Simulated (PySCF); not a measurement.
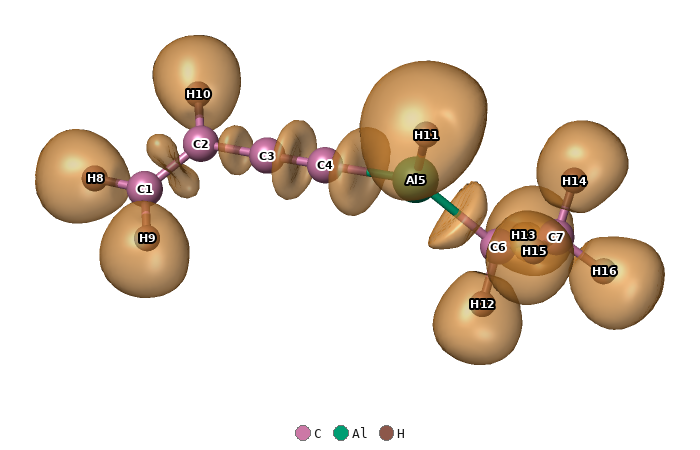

Figure 1: C6H9Al (SMILES C=CC#[C][AlH][CH2]C). Isosurface of the electron localisation function at 0.85 (orange), seen at a tilt. Only the valence region is drawn (cores and ρ < 0.01 e/Å³ removed).

Geometry: GFN2-xTB.

Theory: PySCF, PBE0/pcSseg-1, SCF density, gas phase, non-relativistic.

```xyz
16

C     4.4529    0.2420    0.1443
C     3.5909   -0.7627    0.2717
C     2.2045   -0.5795    0.4529
C     1.0005   -0.4359    0.6058
Al   -0.9012   -0.1889    0.9075
C    -2.3227    0.2839   -0.4270
C    -3.6577    0.3595    0.3391
H     5.5068    0.0681    0.0080
H     4.1288    1.2693    0.1720
H     3.9263   -1.7935    0.2409
H    -1.4049   -0.3755    2.3615
H    -2.1462    1.2426   -0.9366
H    -2.4172   -0.4492   -1.2415
H    -3.8714   -0.5929    0.8282
H    -3.6069    1.1210    1.1193
H    -4.4900    0.6006   -0.3225
```

Describe the localisation domains.

Answer. At this value the surface marks out one region between bonded Al–C atoms (shared pairs), four regions between bonded C–C atoms (shared pairs), nine regions around hydrogen nuclei and one lobe of the valence shell of C pointing towards Al (polar bonds).

Values along some short contacts:
C–C (1.22 Å): the ELF peaks at about 0.85 between the atoms; a multiple bond. C–Al (1.94 Å): the ELF peaks at about 0.95 between the atoms: a polar covalent bond.

The PBE0/pcSseg-1 NMR shielding run behind this (16 atoms in its input) took 31 s of wall time on one thread of Arm Neoverse V1, with a peak memory of 0.76 GiB. The host was shared with other jobs, which can slow a run.
